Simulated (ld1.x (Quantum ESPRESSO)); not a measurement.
# Fe: generating and testing a TM potential

Aim: build the potential from the settings below, then test how well it stands in for the atom: other configurations, scattering, ghost states and the plane-wave cutoff that it needs.

Program: ld1.x (Quantum ESPRESSO) 7.5. Reference atom: PBEsol, scalar-relativistic, spherical and spin-unpolarised. All values are calculated.

### Step 1. Settings

The settings as typed:

* element: iron (Fe, Z = 26)
* type: norm-conserving Troullier–Martins (Kleinman–Bylander form)
* frozen core: [Ar]
* valence charge: 8
* reference configuration: 3d6 4s1.75 4p0 (charge +0.25)
* partial waves: 4s (bound): rc 2.50 bohr; 4p (bound, empty): rc 3.05 bohr; 3d (bound): rc 1.40 bohr
* local potential: the d channel
* core correction: a·sin(br)/r model core inside 0.90 bohr

### Step 2. Generating the potential

File Fe.in:

```
 &input
   title='Fe', zed=26., rel=1, dft='PBESOL', iswitch=3,
   config='[Ar] 3d6 4s1.75 4p0',
   nld=3, rlderiv=3.30, eminld=-3.0, emaxld=5.0, deld=0.02
 /
 &inputp
   pseudotype=2, tm=.true., lloc=2,
   nlcc=.true., rcore=0.90,
   file_pseudopw='Fe.UPF', file_wfcaegen='ae.wfc', file_wfcncgen='nc.wfc', file_beta='beta', file_chi='chi'
 /
3
4S  1  0   1.75   0.00  2.50  2.50  0.0
4P  2  1   0.00   0.00  3.05  3.05  0.0
3D  3  2   6.00   0.00  1.40  1.40  0.0
 &test
   configts(1)='3d6 4s1.75 4p0'
 /
```

Command:

```sh
$ ld1.x < Fe.in > Fe.out
```

Output in Fe.out (without the banner and most projector matrices):

```text
     Program LD1 v.7.5
     --------------------------- All-electron run ----------------------------

     Fe
     scalar relativistic calculation

     atomic number is 26.00
     dft =PBESOL   lsd =0 sic =0 latt =0  beta=0.20 tr2=1.0E-14
     Exchange-correlation= PBESOL
                           (   1   4  10   8   0   0   0)
     mesh =1191 r(mesh) = 101.18024 a.u. xmin = -7.00 dx = 0.01250
     1 Ry =  13.60569312 eV, c = 137.03599908

     n l     nl                  e(Ry)          e(Ha)          e(eV)
     1 0     1S 1( 2.00)      -514.0265      -257.0133     -6993.6872
     2 0     2S 1( 2.00)       -60.3275       -30.1637      -820.7968
     2 1     2P 1( 6.00)       -51.4456       -25.7228      -699.9535
     3 0     3S 1( 2.00)        -7.0377        -3.5188       -95.7523
     3 1     3P 1( 6.00)        -4.5506        -2.2753       -61.9137
     3 2     3D 1( 6.00)        -0.6985        -0.3492        -9.5034
     4 0     4S 1( 1.75)        -0.5129        -0.2564        -6.9780
     4 1     4P 1( 0.00)        -0.1971        -0.0986        -2.6823

     final scf error:  2.3E-15 reached in  30 iterations

     Etot =   -2542.413752 Ry,   -1271.206876 Ha,  -34591.301304 eV

     Ekin =    2572.530569 Ry,    1286.265285 Ha,   35001.061473 eV
     Encl =   -6078.532516 Ry,   -3039.266258 Ha,  -82702.648045 eV
     Eh   =    1072.163684 Ry,     536.081842 Ha,   14587.530067 eV
     Exc  =    -108.575490 Ry,     -54.287745 Ha,   -1477.244798 eV

     normalization and overlap integrals

     s(1S/1S) =  1.000000  <r> =   0.0585  <r2> =    0.0046  r(max) =   0.0385
     s(2S/2S) =  1.000000  <r> =   0.2672  <r2> =    0.0843  r(max) =   0.2213
     s(2P/2P) =  1.000000  <r> =   0.2357  <r2> =    0.0683  r(max) =   0.1790
     s(3S/3S) =  1.000000  <r> =   0.8114  <r2> =    0.7605  r(max) =   0.6990
     s(3P/3P) =  1.000000  <r> =   0.8584  <r2> =    0.8700  r(max) =   0.7167
     s(3D/3D) =  1.000000  <r> =   1.1344  <r2> =    1.7338  r(max) =   0.7078
     s(4S/4S) =  1.000000  <r> =   2.8948  <r2> =    9.7020  r(max) =   2.3795
     s(4P/4P) =  1.000000  <r> =   4.0234  <r2> =   19.1846  r(max) =   3.1327

     ------------------------ End of All-electron run ------------------------

     --------------------- Generating NC pseudopotential ---------------------

      Generating local pot.: lloc=2, matching radius rcloc =   1.4000

      Computing core charge for nlcc:

       r > 0.91 : true rho core
       r < 0.91 : rho core = a sin(br)/r    a=  14.95  b=   2.67

      Integrated core pseudo-charge :   8.20

      Wfc   4S  rcut= 2.502  Using Troullier-Martins method

      Wfc   4P  rcut= 3.055  Using Troullier-Martins method

     ------------------- End of pseudopotential generation -------------------

     [... the all-electron block is printed once more ...]


     Computing logarithmic derivative in   3.31406
     Computing logarithmic derivative in   3.31406
     Computing the partial wave expansion
     R is outside the sphere for l=    0 j= 0.00
     R is outside the sphere for l=    1 j= 0.00
       no projector for channel:   2

     ---------------------- Testing the pseudopotential ----------------------

     Fe
     scalar relativistic calculation

     atomic number is 26.00   valence charge is  8.00
     dft =PBESOL   lsd =0 sic =0 latt =0  beta=0.20 tr2=1.0E-14
     mesh =1191 r(mesh) = 101.18024 xmin = -7.00 dx = 0.01250

     n l     nl             e AE (Ry)        e PS (Ry)    De AE-PS (Ry)
     3 2     3D   1( 6.00)       -0.69849       -0.69849        0.00000
     1 0     4S   1( 1.75)       -0.51287       -0.51287        0.00000
     2 1     4P   1( 0.00)       -0.19715       -0.19715        0.00000

     eps = 6.1E-15  iter = 17

     Etot =   -2542.413752 Ry,   -1271.206876 Ha,  -34591.301304 eV
     Etotps =   -55.820725 Ry,     -27.910362 Ha,    -759.479649 eV

     Ekin =      69.498684 Ry,      34.749342 Ha,     945.577773 eV
     Encl =    -138.861997 Ry,     -69.430999 Ha,   -1889.313724 eV
     Ehrt =      38.288721 Ry,      19.144360 Ha,     520.944585 eV
     Ecxc =     -25.602131 Ry,     -12.801065 Ha,    -348.334736 eV
     (Ecc =     -13.556881 Ry,      -6.778440 Ha,    -184.450757 eV)
     Epseu=       0.855998 Ry,       0.427999 Ha,      11.646452 eV

     ---------------------- End of pseudopotential test ----------------------
```

Run time: 1.5 s. Hardware: 1 thread of Neoverse-V1, shared host. (Generation and the later configuration tests together.)

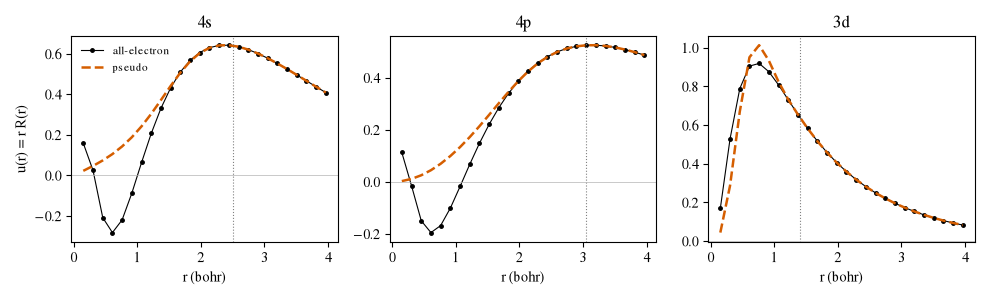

All-electron and pseudo partial waves (4s, 4p, 3d), with the matching radii dotted. The curves join 26 sampled radii, too few to resolve the innermost nodes.

### Step 3. Configuration tests

File Fe.test.in:

```
 &input
   title='Fe', zed=26., rel=1, dft='PBESOL', iswitch=2,
   config='[Ar] 3d6 4s1.75 4p0'
 /
 &test
   file_pseudo='Fe.UPF', nconf=8,
   configts(1)='3d6 4s1.75 4p0',
   configts(2)='3d6 4s2 4p0',
   configts(3)='3d6 4s1 4p0',
   configts(4)='3d6 4s0 4p0',
   configts(5)='3d5 4s2 4p0',
   configts(6)='3d7 4s0 4p0',
   configts(7)='3d5 4s2 4p1',
   configts(8)='3d7 4s1 4p0'
 /
```

Command:

```sh
$ ld1.x < Fe.test.in > Fe.test.out
```

Fe.test.out, the pseudopotential blocks, each with the warnings that came before it:

```text
     ---------------------- Testing the pseudopotential ----------------------

     Fe
     scalar relativistic calculation

     atomic number is 26.00   valence charge is  8.00
     dft =PBESOL   lsd =0 sic =0 latt =0  beta=0.20 tr2=1.0E-14
     mesh =1191 r(mesh) = 101.18024 xmin = -7.00 dx = 0.01250

     n l     nl             e AE (Ry)        e PS (Ry)    De AE-PS (Ry)
     3 2     3D   1( 6.00)       -0.69849       -0.69849        0.00000
     1 0     4S   1( 1.75)       -0.51287       -0.51287        0.00000
     2 1     4P   1( 0.00)       -0.19715       -0.19715        0.00000

     eps = 6.0E-15  iter = 17

     Etot =   -2542.413752 Ry,   -1271.206876 Ha,  -34591.301304 eV
     Etotps =   -55.820725 Ry,     -27.910362 Ha,    -759.479649 eV

     Ekin =      69.498684 Ry,      34.749342 Ha,     945.577773 eV
     Encl =    -138.861997 Ry,     -69.430999 Ha,   -1889.313723 eV
     Ehrt =      38.288721 Ry,      19.144360 Ha,     520.944585 eV
     Ecxc =     -25.602131 Ry,     -12.801065 Ha,    -348.334736 eV
     (Ecc =     -13.556881 Ry,      -6.778440 Ha,    -184.450757 eV)
     Epseu=       0.855998 Ry,       0.427999 Ha,      11.646452 eV

     ---------------------- End of pseudopotential test ----------------------

     ---------------------- Testing the pseudopotential ----------------------

     Fe
     [...]
     n l     nl             e AE (Ry)        e PS (Ry)    De AE-PS (Ry)
     3 2     3D   1( 6.00)       -0.55338       -0.55442        0.00104
     1 0     4S   1( 2.00)       -0.39031       -0.39021       -0.00010
     2 1     4P   1( 0.00)       -0.09549       -0.09545       -0.00004

     eps = 6.7E-15  iter = 19

     Etot =   -2542.526533 Ry,   -1271.263267 Ha,  -34592.835771 eV
     Etotps =   -55.933503 Ry,     -27.966752 Ha,    -761.014078 eV
     dEtot_ae =      -0.112781 Ry
     dEtot_ps =      -0.112779 Ry,   Delta E=      -0.000003 Ry

     [...]
     ---------------------- End of pseudopotential test ----------------------

     ---------------------- Testing the pseudopotential ----------------------

     Fe
     [...]
     n l     nl             e AE (Ry)        e PS (Ry)    De AE-PS (Ry)
     3 2     3D   1( 6.00)       -1.17477       -1.17137       -0.00341
     1 0     4S   1( 1.00)       -0.90596       -0.90687        0.00090
     2 1     4P   1( 0.00)       -0.53612       -0.53682        0.00071

     eps = 9.7E-15  iter = 15

     Etot =   -2541.883795 Ry,   -1270.941898 Ha,  -34584.090870 eV
     Etotps =   -55.290447 Ry,     -27.645223 Ha,    -752.264851 eV
     dEtot_ae =       0.529957 Ry
     dEtot_ps =       0.530278 Ry,   Delta E=      -0.000321 Ry

     [...]
     ---------------------- End of pseudopotential test ----------------------

     ---------------------- Testing the pseudopotential ----------------------

     Fe
     [...]
     n l     nl             e AE (Ry)        e PS (Ry)    De AE-PS (Ry)
     3 2     3D   1( 6.00)       -1.88776       -1.88173       -0.00602  !
     1 0     4S   1( 0.00)       -1.46946       -1.47502        0.00556  !
     2 1     4P   1( 0.00)       -1.03466       -1.03965        0.00499

     eps = 3.4E-15  iter = 12

     Etot =   -2540.699320 Ry,   -1270.349660 Ha,  -34567.975261 eV
     Etotps =   -54.103145 Ry,     -27.051572 Ha,    -736.110782 eV
     dEtot_ae =       1.714433 Ry
     dEtot_ps =       1.717580 Ry,   Delta E=      -0.003147 Ry

     [...]
     ---------------------- End of pseudopotential test ----------------------

     Warning: n=2, l=1 expected 0 nodes, found 1
     ---------------------- Testing the pseudopotential ----------------------

     Fe
     [...]
     n l     nl             e AE (Ry)        e PS (Ry)    De AE-PS (Ry)
     3 2     3D   1( 5.00)       -1.58458       -1.61332        0.02874  !
     1 0     4S   1( 2.00)       -1.03486       -1.03037       -0.00448
     2 1     4P   1( 0.00)       -0.62423       -0.68513        0.06090  !

     eps = 8.2E-15  iter = 15

     Etot =   -2541.480352 Ry,   -1270.740176 Ha,  -34578.601748 eV
     Etotps =   -54.873816 Ry,     -27.436908 Ha,    -746.596307 eV
     dEtot_ae =       0.933400 Ry
     dEtot_ps =       0.946908 Ry,   Delta E=      -0.013508 Ry

     [...]
     ---------------------- End of pseudopotential test ----------------------

     ---------------------- Testing the pseudopotential ----------------------

     Fe
     [...]
     n l     nl             e AE (Ry)        e PS (Ry)    De AE-PS (Ry)
     3 2     3D   1( 7.00)       -0.84291       -0.82936       -0.01355  !
     1 0     4S   1( 0.00)       -0.78389       -0.79373        0.00984  !
     2 1     4P   1( 0.00)       -0.44991       -0.45821        0.00830  !

     eps = 7.8E-15  iter = 15

     Etot =   -2542.041982 Ry,   -1271.020991 Ha,  -34586.243109 eV
     Etotps =   -55.433082 Ry,     -27.716541 Ha,    -754.205496 eV
     dEtot_ae =       0.371770 Ry
     dEtot_ps =       0.387643 Ry,   Delta E=      -0.015873 Ry

     [...]
     ---------------------- End of pseudopotential test ----------------------

     ---------------------- Testing the pseudopotential ----------------------

     Fe
     [...]
     n l     nl             e AE (Ry)        e PS (Ry)    De AE-PS (Ry)
     3 2     3D   1( 5.00)       -1.03734       -1.07582        0.03848  !
     1 0     4S   1( 2.00)       -0.55110       -0.54933       -0.00177
     2 1     4P   1( 1.00)       -0.19264       -0.18947       -0.00317

     eps = 8.8E-15  iter = 24

     Etot =   -2541.881497 Ry,   -1270.940748 Ha,  -34584.059598 eV
     Etotps =   -55.269903 Ry,     -27.634951 Ha,    -751.985337 eV
     dEtot_ae =       0.532256 Ry
     dEtot_ps =       0.550822 Ry,   Delta E=      -0.018566 Ry

     [...]
     ---------------------- End of pseudopotential test ----------------------

     ---------------------- Testing the pseudopotential ----------------------

     Fe
     [...]
     n l     nl             e AE (Ry)        e PS (Ry)    De AE-PS (Ry)
     3 2     3D   1( 7.00)       -0.28171       -0.27362       -0.00809  !
     1 0     4S   1( 1.00)       -0.31314       -0.31884        0.00570  !
     2 1     4P   1( 0.00)       -0.06039       -0.06320        0.00281

     eps = 8.2E-15  iter = 27

     Etot =   -2542.585374 Ry,   -1271.292687 Ha,  -34593.636338 eV
     Etotps =   -55.984206 Ry,     -27.992103 Ha,    -761.703928 eV
     dEtot_ae =      -0.171622 Ry
     dEtot_ps =      -0.163482 Ry,   Delta E=      -0.008140 Ry

     [...]
     ---------------------- End of pseudopotential test ----------------------
```

Energies count from the reference configuration 3d6 4s1.75 4p0; the error is all-electron less pseudo. A star marks tests that logged a warning.

```csv
valence configuration,charge,ΔE all-electron (eV),error AE − PS (meV)
3d6 4s2 4p0,0,-1.534,0.0
3d6 4s1 4p0,+1,7.210,-4.4
3d6 4s0 4p0,+2,23.326,-43
3d5 4s2 4p0 *,+1,12.700,-184
3d7 4s0 4p0,+1,5.058,-216
3d5 4s2 4p1,0,7.242,-253
3d7 4s1 4p0,0,-2.335,-111
```

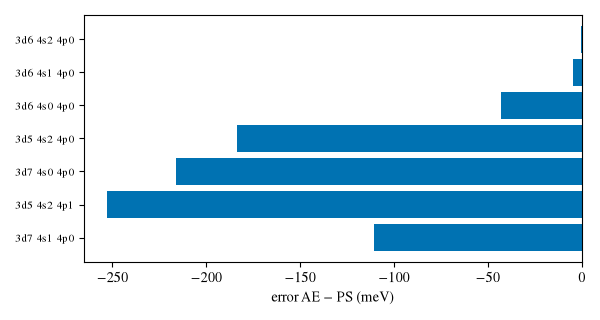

Error of the potential in each test configuration.

### Step 4. Logarithmic derivatives

Taken from the files of the generation run. The phase is arctan(r·u′/u) with u = r·R, unwrapped, with energies in Ry. A pole is an energy at which the radial function vanishes at the test radius. The pseudo phase is shifted by a multiple of π to meet the all-electron one at the reference energy. Levels narrower than the energy grid can be missing from the poles. The last column is the largest difference on the grid between −1 and +1 Ry.

| channel | radius (bohr) | reference (Ry) | poles AE | poles PS | window around the reference with phases within 0.05 rad (Ry) | largest difference near zero (rad) |
| --- | --- | --- | --- | --- | --- | --- |
| s | 3.31 | -0.51 | 0.16, 4.74 | 0.14, 2.83 | below 1.1 | 0.022 |
| p | 3.31 | -0.20 | 0.88 | 0.85, 4.72 | below 1.9 | 0.006 |
| d | 3.31 | -0.70 | -0.66, 2.20 | -0.66, 2.28 | below 0.7 | 0.053 |

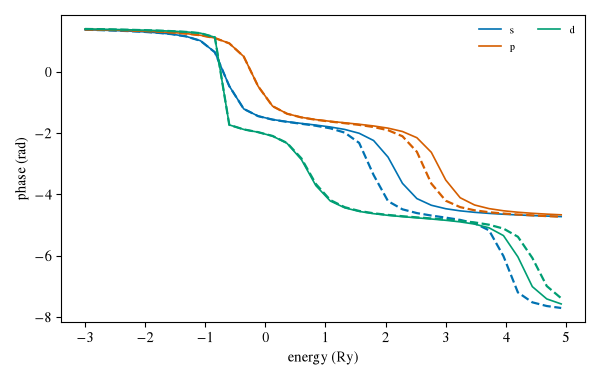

Phases by channel: all-electron solid, pseudo dashed.

### Step 5. Plane-wave convergence, by spherical Bessel functions

A separate test, outside the generator: the pseudo-atom's Hamiltonian at the reference potential is diagonalised in spherical Bessel functions j_l(qr) that vanish at 20 bohr, with q² up to the cutoff.

All-electron valence levels (Ry): 4s -0.5129, 4p -0.1971, 3d -0.6985. The lowest levels of each channel (Ry) by cutoff; the last column sums, over occupied levels, occupation times the distance from the level at 400 Ry. A positive value at high cutoff is not a bound level.

```csv
cutoff (Ry),s #1,s #2,p #1,p #2,d #1,f #1,Σ f·Δε (mRy)
8,-2.5027,-0.5087,-0.1969,0.0019,0.0071,0.0738,4240.7
15,-8.4165,-0.5112,-0.1972,0.0018,0.0051,0.0738,4224.5
21,-12.2515,-0.5127,-1.1001,-0.1971,0.0026,0.0738,4207.0
35,-15.4793,-0.5128,-4.5443,-0.1971,-0.0177,0.0738,4084.4
50,-16.8300,-0.5129,-6.1098,-0.1971,-0.2637,0.0738,2608.7
60,-17.1093,-0.5129,-6.6036,-0.1971,-0.4442,0.0738,1525.9
90,-17.2736,-0.5129,-7.0698,-0.1971,-0.6778,0.0738,124.3
120,-17.2752,-0.5129,-7.0974,-0.1971,-0.6978,0.0738,4.2
160,-17.2779,-0.5129,-7.0983,-0.1971,-0.6983,0.0738,1.2
180,-17.2782,-0.5129,-7.0987,-0.1971,-0.6983,0.0738,0.9
230,-17.2785,-0.5129,-7.0991,-0.1971,-0.6985,0.0738,0.2
400,-17.2785,-0.5129,-7.0991,-0.1971,-0.6985,0.0738,0.0
```

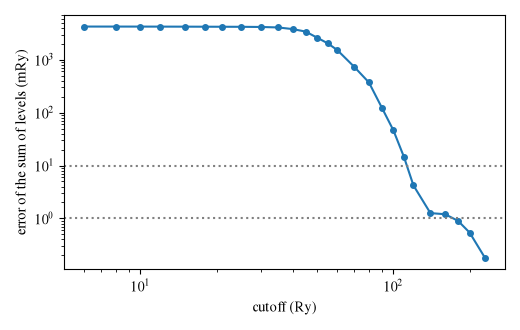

Occupation-weighted error of the valence levels against the cutoff; the dotted lines mark 10 and 1 mRy.

The sum stays within 10 mRy from 120 Ry and within 1 mRy from 180 Ry. The sum leaves out empty levels, which can need more. Ghost test: ghost states, bound below the all-electron valence or empty levels of the same l: s at -235.1 eV, p at -96.6 eV.

### Step 6. Results

| quantity | value |
| --- | --- |
| cutoffs for 10 and 1 mRy, occupied levels | 120 Ry and 180 Ry |
| bound ghosts | s at -235.09 eV, p at -96.59 eV |
| largest test error (AE − PS) | -253 meV, for 3d5 4s2 4p1 |
| largest phase difference near zero energy, channels read | 0.053 rad |

A bound ghost (s, p) makes it unfit for use: electrons can fall into a state that the atom doesn't have. By total energies transferability is poor: the largest error is 253 meV on 7.2 eV, for 3d5 4s2 4p1. By its cutoff, 120 Ry for the looser tolerance, it is hard. The slowest occupied level is 3d: taken alone it needs 120 Ry to come within 1 mRy, against 18 Ry for 4s. Of the channels read, d scatters worst near zero energy, by up to 0.05 rad. All of this concerns the isolated atom, not yet a solid.
